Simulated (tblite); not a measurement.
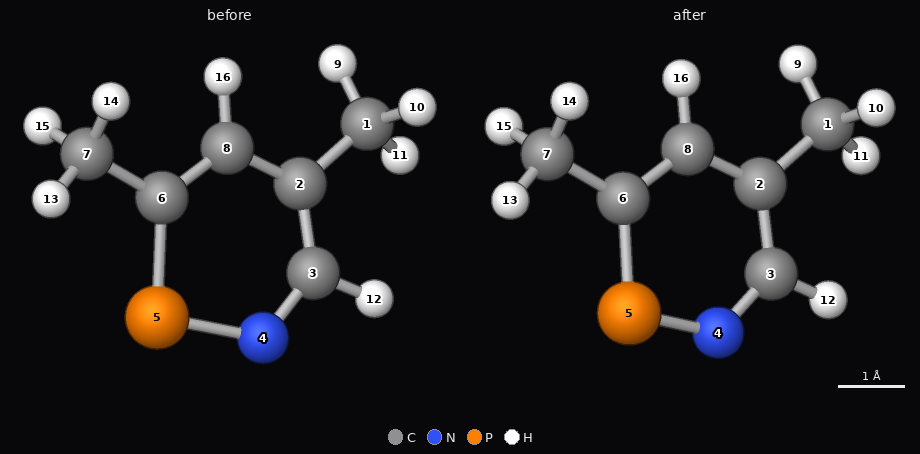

The structure of C6H8NP before (left) and after (right) a relaxation, at one scale.

The picture is a ball-and-stick view, seen at a tilt.

Theory: tblite 0.8.0, GFN2-xTB geometry optimisation, gas phase. 

Q: Summarise the run.

A: After 35 geometry steps the energy has fallen by 50.8 kJ/mol. The largest move after the best rigid fit is that of P5, 0.31 Å. By element the largest moves are P 0.31 Å, H 0.16 Å, N 0.12 Å, C 0.07 Å. Near-neighbour distances that change, for instance: N4–P5 1.731 → 1.611 Å, P5–C6 1.852 → 1.761 Å, C3–N4 1.350 → 1.313 Å, C2–C8 1.414 → 1.394 Å. Bond angles that change, for instance: C3–N4–P5 120.6° → 125.9°, C2–C3–N4 130.6° → 126.1°, N4–C3–H12 111.6° → 114.9°. Among other motions, torsion angles change about N4–P5 by about 20°.

The GFN2-xTB geometry optimisation behind this (16 atoms in its input) needed 0.18 s of wall time on one thread of Arm Neoverse V2, with a peak memory of 0.18 GiB. The host was shared with other jobs, which can slow a run.
